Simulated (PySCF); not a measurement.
## Single-point calculation of C₂H₅I

The run: single-point calculation of C₂H₅I, multiplicity 3. Method and program: SVWN5/def2-SVP, UKS, core potentials def2-svp (PySCF 2.14.0).

The geometry is that of the parent species in another charge or spin state. The geometry comes from this level: PBE0-D4/def2-TZVP.

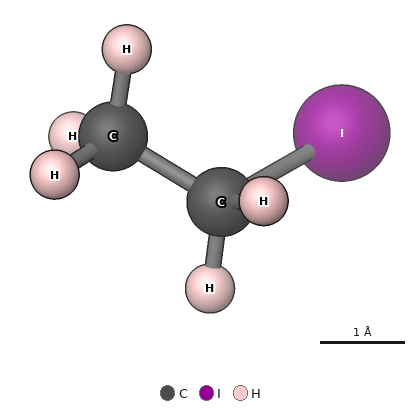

The structure as given in the input (ball-and-stick view, seen at a tilt).

Summary:

| quantity | value |
| --- | --- |
| outcome | converged |
| total energy | −375.516891 hartree |
| basis functions | 79 |
| ⟨S²⟩ | 2.001 |
| dipole moment | 0.72 D |
| hardware | 1 thread of Arm Neoverse V1, 24 GiB of memory available, shared host |
| wall time | 2.5 min |
| peak memory | 0.3 GiB |

Remarks:

Further notes kept with the run: occupied level above an empty one.

Input (calc.py):
```python
from pyscf import gto, dft

system = gto.M(
    atom='''
C       -0.500190       0.582180      -0.299820
C        0.252650      -0.633920       0.174030
I        2.115470      -0.115950       1.112190
H       -1.438760       0.268350      -0.769010
H        0.074520       1.146430      -1.035610
H       -0.741840       1.250300       0.527990
H        0.528870      -1.300840      -0.639770
H       -0.290720      -1.196550       0.930020
''',
    spin=2,
    max_memory=1860,
    ecp={'I': 'def2-svp'},
    charge=0,
    verbose=3,
    basis='def2-svp',
)

myscf = dft.UKS(system)
myscf.xc = 'svwn'
myscf.conv_tol = 1e-10
myscf.grids.level = 5
myscf.kernel()
if not myscf.converged:
    myscf = myscf.newton().run(myscf.mo_coeff, myscf.mo_occ)

e_tot = myscf.e_tot
print(f'total energy: {e_tot:.8f} hartree')
```

Command:
```bash
OMP_NUM_THREADS=1 python calc.py
```

The program's output:
```
WARN: HOMO -0.651727599957601 >= LUMO -0.696056305873427

WARN: HOMO 0.00844983570560487 >= LUMO -0.0276533011872768

WARN: HOMO -0.0355577928200255 >= LUMO -0.0359842015748306

WARN: HOMO -0.0678914911143487 >= LUMO -0.20676148017313

WARN: HOMO -0.0441057094376394 >= LUMO -0.18684490651922

WARN: HOMO -0.0407019333552032 >= LUMO -0.242518333258202

WARN: HOMO -0.0691382295956338 >= LUMO -0.237698624048254

WARN: HOMO -0.059188345001786 >= LUMO -0.232277231506839

WARN: HOMO -0.0615057990527923 >= LUMO -0.237939981052454

WARN: HOMO -0.0634531661669939 >= LUMO -0.240565389610059

WARN: HOMO -0.0631696641565842 >= LUMO -0.240140846215699

WARN: HOMO -0.0634273904241134 >= LUMO -0.24068902207254

WARN: HOMO -0.063411957188988 >= LUMO -0.240611623102908

WARN: HOMO -0.0634010117019947 >= LUMO -0.240241447354112

WARN: HOMO -0.0633495077321484 >= LUMO -0.240524027206183

WARN: HOMO -0.0634884840244361 >= LUMO -0.240348670343126

WARN: HOMO -0.0633930330922272 >= LUMO -0.240577172440412

WARN: HOMO -0.0634254302444432 >= LUMO -0.240551689851501

WARN: HOMO -0.0634239128671741 >= LUMO -0.240547149969909

WARN: HOMO -0.0634461822650465 >= LUMO -0.240645310646491

WARN: HOMO -0.0634454983560282 >= LUMO -0.240510001042836

WARN: HOMO -0.063424928240039 >= LUMO -0.240407543990786

WARN: HOMO -0.063449324598162 >= LUMO -0.240608009283887

WARN: HOMO -0.0634427757555578 >= LUMO -0.240628800834672

WARN: HOMO -0.0633968300325911 >= LUMO -0.240405934244675

WARN: HOMO -0.0633538956697191 >= LUMO -0.240399566970945

WARN: HOMO -0.0634474977247663 >= LUMO -0.240367521330109

WARN: HOMO -0.063485989362146 >= LUMO -0.240436998948344

WARN: HOMO -0.0633602926071113 >= LUMO -0.240434490600062

WARN: HOMO -0.0633382464015728 >= LUMO -0.24016824752528

WARN: HOMO -0.0633842155263249 >= LUMO -0.240264599941818

WARN: HOMO -0.0633888863618832 >= LUMO -0.240133637377254

WARN: HOMO -0.0635246936151805 >= LUMO -0.239811660997231

WARN: HOMO -0.0635218003628299 >= LUMO -0.240189569904205

WARN: HOMO -0.0633876731856198 >= LUMO -0.240186200494703

WARN: HOMO -0.0634557172565149 >= LUMO -0.240364363772882

WARN: HOMO -0.0635781205193595 >= LUMO -0.240634623340375

WARN: HOMO -0.0632648064731018 >= LUMO -0.240332418147442

WARN: HOMO -0.0633801623902492 >= LUMO -0.2405323989657

WARN: HOMO -0.063373238268591 >= LUMO -0.240217914791523

WARN: HOMO -0.0633854740858482 >= LUMO -0.240219762569727

WARN: HOMO -0.0635308567864037 >= LUMO -0.240495219323261

WARN: HOMO -0.0635010445062498 >= LUMO -0.24052298339667

WARN: HOMO -0.0634464727983364 >= LUMO -0.240401246763925

WARN: HOMO -0.0634681625097802 >= LUMO -0.240368075926999

WARN: HOMO -0.0634646705187389 >= LUMO -0.240360362811289

WARN: HOMO -0.0635605267765147 >= LUMO -0.240477098471025

WARN: HOMO -0.0633771064127142 >= LUMO -0.240527833432889

WARN: HOMO -0.0634052746862501 >= LUMO -0.240441581993595

WARN: HOMO -0.0634000243916049 >= LUMO -0.240512697341777

SCF not converged.
SCF energy = -375.515509578961 after 50 cycles  <S^2> = 2.0011801  2S+1 = 3.0007866

WARN: HOMO -0.063876222278197 >= LUMO -0.234379220285549

WARN: HOMO -0.06395419088824439 > LUMO -0.2436592197523343 was found in the canonicalized orbitals.

converged SCF energy = -375.516890598262  <S^2> = 2.0013715  2S+1 = 3.0009142
total energy: -375.51689060 hartree
```
